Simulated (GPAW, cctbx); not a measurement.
# How the cutoff changes the density of SiO₂

SiO₂ (space group P3₁21, No. 152), a = 5.026 Å and c = 5.526 Å. Three structure factors of the conventional cell, by PBE in GPAW, with cutoffs from 300 eV to 750 eV on a 4 × 4 × 4 mesh. The cell and the atoms were relaxed with PBE first.

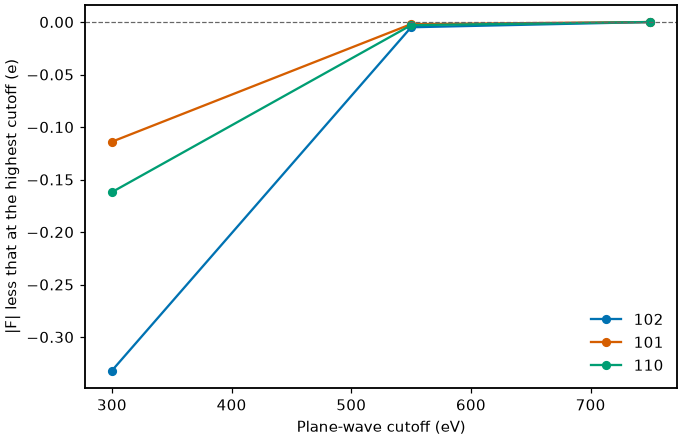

At 300 eV the worst of the three is off by 0.332 e from the last run. From 550 eV on, all three stay within 0.005 e of it. Bonding changes these structure factors by 1.44, 0.53 and 0.52 e.

Values given without a source come from calculations.

What the underlying runs cost (SiO2), on shared hosts:

| program | run | level | atoms | k-mesh | cutoff | hardware | runs | wall time |
| --- | --- | --- | --- | --- | --- | --- | --- | --- |
| GPAW | SCF and density | PBE | 9 | 4×4×4 | 550 eV | 4 MPI ranks of Arm Neoverse V1 | 1 | 18 s |
| cctbx | structure factors | – | – | – | – | 1 thread of Arm Neoverse V1 | 3 | 0.27 to 0.28 s each |
| GPAW | SCF and density | PBE | 9 | 4×4×4 | 300 eV | 4 MPI ranks of Arm Neoverse V1 | 1 | 11 s |
| GPAW | SCF and density | PBE | 9 | 4×4×4 | 750 eV | 4 MPI ranks of Arm Neoverse V1 | 1 | 23 s |

Each time is that of one step. Some steps read the files of earlier runs, which need not all be listed here.
